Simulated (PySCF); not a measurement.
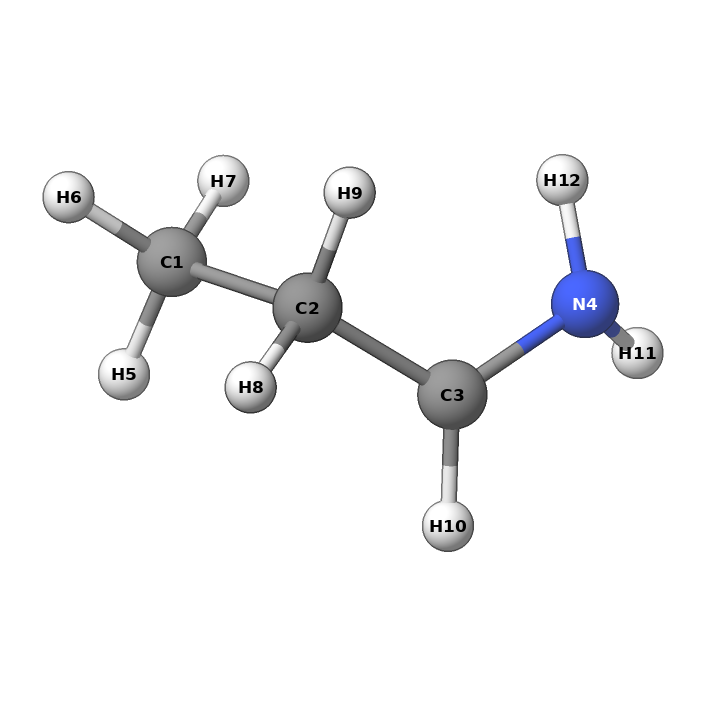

Charge 0, doublet. The geometry was computed by an optimisation with GFN2-xTB. No frequency run is at hand to confirm it as a minimum. Properties computed with UKS B3LYP, pcH-1 on C H N, non-relativistic (PySCF 2.14.0).

Give the isotropic hyperfine couplings (Fermi-contact term alone) of C1, C2, C3, N4, H5, H6, H7, H8, H9, H10, H11, H12.

```tsv
atom	isotope	a_iso (MHz)
C1	13C	85.3
C2	13C	−25.8
C3	13C	101.0
N4	14N	33.5
H5	1H	−2.2
H6	1H	12.9
H7	1H	−4.0
H8	1H	26.0
H9	1H	27.8
H10	1H	−56.9
H11	1H	28.6
H12	1H	7.2
```

Time and hardware: the PySCF run behind this (12 atoms in its input) took 16 s of wall time on one thread (processor not recorded).
